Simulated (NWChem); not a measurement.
# A workflow on the pair C2H2AlF···GeHF

Aim: a single-point energy (singlet C2H3AlF2Ge, B3LYP/pcseg-1), then a single-point energy (singlet C2H2AlF, B3LYP/pcseg-1), then the energy (singlet GeHF, B3LYP/pcseg-1), then a single-point energy (singlet C2H2AlF, B3LYP/pcseg-1), then the energy (singlet GeHF, B3LYP/pcseg-1) of C2H3AlF2Ge and its partners. 

The calculation is run with NWChem 7.3.0.

## 1. Starting point

C2H3AlF2Ge: 9 atoms, total charge 0, spin state singlet. The two molecules were placed rigidly side by side, at 0.85 times their contact distance; the pair isn't optimised.

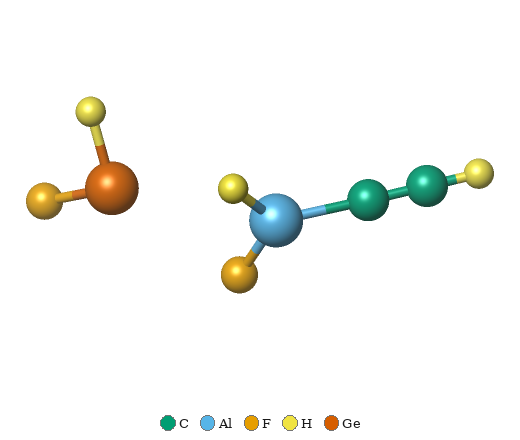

The structure, seen from a chosen angle (carbon teal, aluminium blue, fluorine amber, hydrogen yellow, germanium orange).

## 2. The energy at B3LYP/pcseg-1 (run 1)

Contents of input.nw:

```
echo
start input
title "C2H3AlF2Ge B3LYP"
memory total 2200 mb

geometry units angstrom noautosym nocenter noautoz
C        1.654880      -0.274120      -0.779300
C        0.569880      -0.100920      -0.272800
Al      -1.107220       0.220380       0.545800
F       -2.314620      -0.860720       0.261600
H        2.609980      -0.431020      -1.228300
H       -1.412920       1.446380       1.473000
F       -5.823980       1.377830      -0.188980
Ge      -4.186830       1.582810       0.413760
H       -4.164970       3.171570       0.157200
end

basis spherical bse
* library pcseg-1
end

dft
xc b3lyp
grid fine
convergence energy 1e-08
maxiter 100
mulliken
noprint "final vectors analysis"
end

task dft energy
```

Run with:

```console
nwchem input.nw > input.out
```

Output:

```text
[...]
          Wavefunction type:  closed shell.
          No. of atoms     :     9
          No. of electrons :    78
[...]
          Charge           :     0
          Spin multiplicity:     1
[...]
          AO basis - number of functions:   116
[...]
              XC Information
              --------------
                         B3LYP Method XC Potential
                     Hartree-Fock (Exact) Exchange  0.200
                        Slater Exchange Functional  0.800 local
                    Becke 1988 Exchange Functional  0.720 non-local
              Lee-Yang-Parr Correlation Functional  0.810
                  VWN I RPA Correlation Functional  0.190 local
[...]
 d= 0,ls=0.0,diis     1  -2596.7758687966 -3.01D+03  1.78D-02  1.20D+00     8.6
[...]
 d= 0,ls=0.0,diis    11  -2596.9176176393 -6.43D-09  4.71D-07  5.38D-09    67.1
         Total DFT energy =    -2596.917617639292
      One electron energy =    -4440.887707103037
           Coulomb energy =     1560.256212778429
    Exchange-Corr. energy =     -130.660020783922
 Nuclear repulsion energy =      414.373897469238
[...]
      Total Density - Mulliken Population Analysis
     ---------------------------------------------
    Atom       Charge   Shell Charges
 -----------   ------   -------------------------------------------------------
    1 C    6     6.06   1.99  0.75  0.66  2.03  0.61  0.02
    2 C    6     6.13   1.99  0.76  0.77  2.04  0.55  0.02
    3 Al  13    12.20   2.00  1.99  0.79  0.07  5.98  1.14  0.04  0.19
    4 F    9     9.49   2.00  0.94  1.01  3.44  2.10  0.01
    5 H    1     0.93   0.75  0.16  0.02
    6 H    1     1.16   0.76  0.40  0.01
    7 F    9     9.46   2.00  0.95  1.01  3.41  2.09  0.01
    8 Ge  32    31.47   2.00  2.00  2.00  1.24  0.63  6.00  5.97  0.85  0.63  9.99  0.16
    9 H    1     1.09   0.76  0.33  0.01
[...]
```

Wall time 68 s (1 thread of AMD EPYC, shared host); peak memory 0.12 GiB.

## 3. C2H2AlF: a single-point energy at B3LYP/pcseg-1 (run 2)

Contents of struct.nw:

```
start struct
memory 2200 mb

geometry units au noautosym nocenter noautoz
 C   3.12726997 -0.51801173 -1.47266357
 C   1.07691712 -0.19071116 -0.51551729
 Al -2.09234256  0.41645784  1.03141252
 F  -4.37399788 -1.62652507  0.49435235
 H   4.93214739 -0.81450975 -2.32115060
 H  -2.67003184  2.73326207  2.78356658
end

basis spherical bse
 * library pcseg-1
end

dft
 xc b3lyp
 grid fine
 convergence energy 1e-08
 maxiter 100
 mulliken
 noprint "final vectors analysis"
end

task dft energy
```

Run with:

```console
nwchem struct.nw > struct.out
```

Output:

```text
[...]
          Wavefunction type:  closed shell.
          No. of atoms     :     6
          No. of electrons :    36
[...]
          Charge           :     0
          Spin multiplicity:     1
[...]
          AO basis - number of functions:    70
[...]
              XC Information
              --------------
                         B3LYP Method XC Potential
                     Hartree-Fock (Exact) Exchange  0.200
                        Slater Exchange Functional  0.800 local
                    Becke 1988 Exchange Functional  0.720 non-local
              Lee-Yang-Parr Correlation Functional  0.810
                  VWN I RPA Correlation Functional  0.190 local
[...]
 d= 0,ls=0.0,diis     1   -419.6046385460 -5.39D+02  1.95D-02  6.69D-01     2.2
[...]
 d= 0,ls=0.0,diis     8   -419.6798958104  1.48D-09  8.56D-06  5.22D-07    12.3
         Total DFT energy =     -419.679895810354
      One electron energy =     -818.150007945995
           Coulomb energy =      319.447202139352
    Exchange-Corr. energy =      -40.730267394926
 Nuclear repulsion energy =      119.753177391215
[...]
      Total Density - Mulliken Population Analysis
     ---------------------------------------------
    Atom       Charge   Shell Charges
 -----------   ------   -------------------------------------------------------
    1 C    6     6.07   1.99  0.75  0.65  2.03  0.62  0.02
    2 C    6     6.14   1.99  0.76  0.77  2.04  0.56  0.02
    3 Al  13    12.20   2.00  1.99  0.79  0.09  5.98  1.11  0.04  0.19
    4 F    9     9.50   2.00  0.94  1.01  3.44  2.11  0.01
    5 H    1     0.94   0.75  0.16  0.02
    6 H    1     1.16   0.75  0.40  0.00
[...]
```

Run time: 13 s. Hardware: 1 thread of AMD EPYC, shared host; peak memory 0.11 GiB.

## 4. GeHF: the energy at B3LYP/pcseg-1 (run 3)

Contents of run.nw:

```
start run
memory 2200 mb
geometry units angstroms noautosym nocenter noautoz
 F     -5.823980     1.377830    -0.188980
 Ge    -4.186830     1.582810     0.413760
 H     -4.164970     3.171570     0.157200
end
basis spherical bse
 F library pcseg-1
 Ge library pcseg-1
 H library pcseg-1
end
dft
 xc b3lyp
 grid fine
 convergence energy 1e-08
 iterations 100
 mulliken
 print low
end
task dft energy
```

Run with:

```console
nwchem run.nw > run.out
```

Output:

```text
[...]
 d= 0,ls=0.0,diis     1  -2177.1828592941 -2.28D+03  3.08D-02  5.16D-01     2.6
[...]
 d= 0,ls=0.0,diis     8  -2177.2457013288 -9.14D-10  1.38D-06  2.08D-09    12.3
         Total DFT energy =    -2177.245701328813
      One electron energy =    -3232.008686622079
           Coulomb energy =     1045.464476450241
    Exchange-Corr. energy =      -89.913831191217
 Nuclear repulsion energy =       99.212340034242
[...]
      Total Density - Mulliken Population Analysis
     ---------------------------------------------
    Atom       Charge   Shell Charges
 -----------   ------   -------------------------------------------------------
    1 F    9     9.46   2.00  0.95  1.01  3.41  2.10  0.01
    2 Ge  32    31.46   2.00  2.00  2.00  1.25  0.62  6.00  5.97  0.85  0.64  9.99  0.14
    3 H    1     1.08   0.76  0.32  0.01
[...]
```

It took 13 s on 1 thread of AMD EPYC, shared host; peak memory 0.11 GiB.

## 5. C2H2AlF among ghost functions: the energy at B3LYP/pcseg-1 (with ghost functions) (run 4)

Contents of c2h2alf.nw:

```
start c2h2alf
title "C2H2AlF"
memory stack 880 mb heap 220 mb global 1100 mb

geometry noautosym nocenter noautoz
   C      1.654880    -0.274120    -0.779300
   C      0.569880    -0.100920    -0.272800
   Al    -1.107220     0.220380     0.545800
   F     -2.314620    -0.860720     0.261600
   H      2.609980    -0.431020    -1.228300
   H     -1.412920     1.446380     1.473000
   bqF     -5.823980     1.377830    -0.188980
   bqGe    -4.186830     1.582810     0.413760
   bqH     -4.164970     3.171570     0.157200
end

basis spherical bse
   C library pcseg-1
   Al library pcseg-1
   F library pcseg-1
   H library pcseg-1
   bqF library F pcseg-1
   bqGe library Ge pcseg-1
   bqH library H pcseg-1
end

dft
   xc b3lyp
   mult 1
   grid fine
   convergence energy 1e-08
   iterations 100
   mulliken
   print low
end

task dft
```

Run with:

```console
nwchem c2h2alf.nw > c2h2alf.out
```

Output:

```text
[...]
 d= 0,ls=0.0,diis     1   -419.6057052501 -5.39D+02  1.18D-02  6.69D-01     6.8
[...]
 d= 0,ls=0.0,diis     8   -419.6813622005  1.63D-09  5.33D-06  5.40D-07    44.6
         Total DFT energy =     -419.681362200454
      One electron energy =     -818.126806850811
           Coulomb energy =      319.419745094286
    Exchange-Corr. energy =      -40.727486419832
 Nuclear repulsion energy =      119.753185975902
[...]
      Total Density - Mulliken Population Analysis
     ---------------------------------------------
    Atom       Charge   Shell Charges
 -----------   ------   -------------------------------------------------------
    1 C    6     6.07   1.99  0.75  0.65  2.03  0.62  0.02
    2 C    6     6.13   1.99  0.76  0.77  2.04  0.55  0.02
    3 Al  13    12.21   2.00  1.99  0.80  0.08  5.98  1.12  0.05  0.19
    4 F    9     9.49   2.00  0.94  1.01  3.44  2.11  0.01
    5 H    1     0.94   0.75  0.16  0.02
    6 H    1     1.16   0.75  0.40  0.00
    7 X    0    -0.00   0.00  0.00 -0.00  0.00 -0.00 -0.00
    8 X    0     0.01   0.00  0.00 -0.00 -0.00  0.00  0.00 -0.00  0.00  0.01 -0.00  0.00
    9 X    0    -0.00  -0.00 -0.00 -0.00
[...]
```

It took 46 s on 1 thread of AMD EPYC, shared host; peak memory 0.12 GiB.

## 6. GeHF among ghost functions: the energy at B3LYP/pcseg-1 (with ghost functions) (run 5)

Contents of m1.nw:

```
start m1
memory total 2200 mb

geometry noautosym nocenter noautoz
  F     -5.823980     1.377830    -0.188980
  Ge    -4.186830     1.582810     0.413760
  H     -4.164970     3.171570     0.157200
  bqC      1.654880    -0.274120    -0.779300
  bqC      0.569880    -0.100920    -0.272800
  bqAl    -1.107220     0.220380     0.545800
  bqF     -2.314620    -0.860720     0.261600
  bqH      2.609980    -0.431020    -1.228300
  bqH     -1.412920     1.446380     1.473000
end

basis "ao basis" spherical bse
  F library pcseg-1
  Ge library pcseg-1
  H library pcseg-1
  bqC library C pcseg-1
  bqAl library Al pcseg-1
  bqF library F pcseg-1
  bqH library H pcseg-1
end

dft
  xc b3lyp
  grid fine
  convergence energy 1e-08
  iterations 100
  mulliken
  print low
end

task dft
```

Run with:

```console
nwchem m1.nw > m1.out
```

Output:

```text
[...]
 d= 0,ls=0.0,diis     1  -2177.1831133832 -2.28D+03  1.22D-02  5.18D-01     7.8
[...]
 d= 0,ls=0.0,diis     8  -2177.2460708761 -1.02D-09  5.84D-07  2.33D-09    46.2
         Total DFT energy =    -2177.246070876140
      One electron energy =    -3231.991380423606
           Coulomb energy =     1045.445850899976
    Exchange-Corr. energy =      -89.912881386752
 Nuclear repulsion energy =       99.212340034242
[...]
      Total Density - Mulliken Population Analysis
     ---------------------------------------------
    Atom       Charge   Shell Charges
 -----------   ------   -------------------------------------------------------
    1 F    9     9.46   2.00  0.95  1.01  3.41  2.09  0.01
    2 Ge  32    31.46   2.00  2.00  2.00  1.24  0.62  6.00  5.97  0.85  0.64  9.99  0.14
    3 H    1     1.08   0.76  0.31  0.01
    4 X    0    -0.00  -0.00 -0.00 -0.00 -0.00 -0.00 -0.00
    5 X    0    -0.00  -0.00 -0.00  0.00 -0.00 -0.00  0.00
    6 X    0     0.01   0.00  0.00 -0.00  0.01  0.00 -0.00  0.00 -0.00
    7 X    0    -0.00   0.00  0.00 -0.00 -0.00 -0.00 -0.00
    8 X    0    -0.00  -0.00 -0.00 -0.00
    9 X    0    -0.00  -0.00 -0.00 -0.00
[...]
```

Run time: 47 s. Hardware: 1 thread of AMD EPYC, shared host; peak memory 0.12 GiB.

## 7. What came out

```
                                                                                                                   quantity           value
                                                                                         run 1, B3LYP/pcseg-1: total energy  -2596.91762 Eh
                                                                                        run 1, B3LYP/pcseg-1: dipole moment          3.80 D
                                                                                                      C2H2AlF: total energy   -419.67990 Eh
                                                                                                     C2H2AlF: dipole moment          2.00 D
                                                                                                         GeHF: total energy  -2177.24570 Eh
                                                                                C2H2AlF among ghost functions: total energy   -419.68136 Eh
                                                                                   GeHF among ghost functions: total energy  -2177.24607 Eh
              interaction energy of the rigid parts C2H2AlF and GeHF (parts in their own basis; closest atoms 2.97 Å apart)        0.217 eV
interaction energy of the rigid parts C2H2AlF and GeHF (parts in the whole basis, counterpoise; closest atoms 2.97 Å apart)        0.267 eV
```

The interaction energy of the rigid parts C2H2AlF and GeHF (parts in their own basis; closest atoms 2.97 Å apart) is 0.22 eV (21.0 kJ/mol): the parts repel at this shape. Without counterpoise this holds the superposition error of the basis. The interaction energy of the rigid parts C2H2AlF and GeHF (parts in the whole basis, counterpoise; closest atoms 2.97 Å apart) is 0.27 eV (6.2 kcal/mol): the parts repel at this shape. The basis-set superposition error is 4.8 kJ/mol. Mulliken charges (C2H2AlF) run from -0.50 on F4 to +0.80 on Al3.
